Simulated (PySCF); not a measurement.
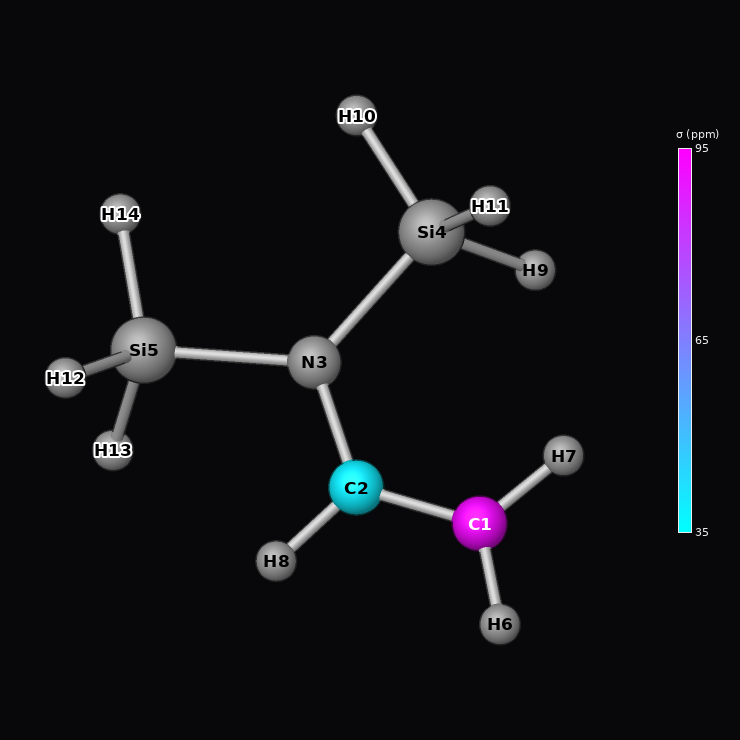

Atoms are coloured by their isotropic NMR shieldings (C only, the others grey). The geometry was computed by an optimisation with GFN2-xTB. No frequency run is at hand to confirm it as a minimum. Method: GIAO PBE0/pcSseg-1 NMR shielding, non-relativistic, gas phase (PySCF 2.14.0).

List the isotropic NMR shieldings of the C atoms.

```
atom  σ (ppm)
  C1     92.1
  C2     39.4
```

The geometry is semi-empirical. Around Si such bond lengths and angles can be off by a tenth of an ångström or more and by several degrees, and values that hang on the shape move with them.

Cost: the PBE0/pcSseg-1 NMR shielding run behind this (14 atoms in its input) took 16 s (wall time) on one thread of Arm Neoverse V1, with a peak memory of 0.7 GiB. The host was shared, so the time is rough.
